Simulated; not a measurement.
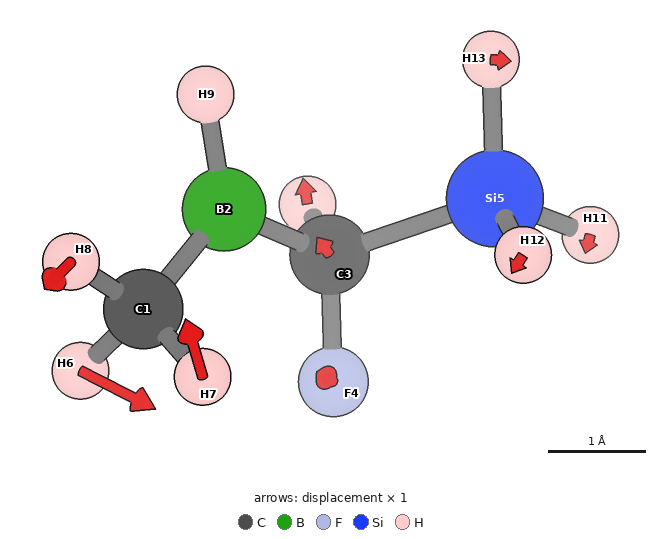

A relaxation of C₂H₈BFSi. The starting structure is drawn; red arrows show the displacements, at their true length. The two geometries are superimposed by the best rigid fit.

Style: ball-and-stick. Shown from a free direction.

The run prepares the start of a later molecular dynamics calculation, from a guessed geometry.

Computed with RKS PBE0-D4/6-31G. (no spin polarisation; force threshold 0.02 eV/Å; at most 40 steps)

Question: Atoms of which element are displaced furthest, and by how much?

Answer: Hydrogen: up to 0.94 Å, against 0.35 Å for fluorine.

Question: Describe the change and its energy.

Answer: The energy falls by 14.0 kcal/mol in 29 accepted moves (31 points after the start). Largest force component: 4.6 eV/Å at the start, 0.014 eV/Å at the end. The line search rejected the trial steps at points 13, 18 of the run, counted from 0. The forces were under the threshold at step 9 (counted from 0), but the run went on from there. An H atom moves most after the best rigid fit: 0.94 Å. Largest moves by element: H 0.94 Å, F 0.35 Å, C 0.25 Å, Si 0.07 Å, B 0.05 Å. Some distances before and after: C–F 1.333 → 1.455 Å, C–H 1.169 → 1.093 Å, C–Si 1.886 → 1.954 Å, H–Si 1.433 → 1.499 Å. Bond angles that change, for instance: B–C–H 107.6° → 114.3°, H–C–H 103.8° → 109.7°, C–B–H 121.1° → 115.5°. Among other motions, groups turn about B–C by about 50°.

Limits of the set-up: the basis has no polarisation functions, which atoms past neon need.

Run time: the PBE0-D4/6-31G relaxation behind this (13 atoms in its input) took 84 s of wall time on one thread of Arm Neoverse V2, with a peak memory of 0.15 GiB. Launch command: `dft run input.yaml --threads 1 --pin off --max-ram 2048MiB --backend cpu --events-out ev --progress --plain --runs-dir out`. The host was shared, and the program was a development build.
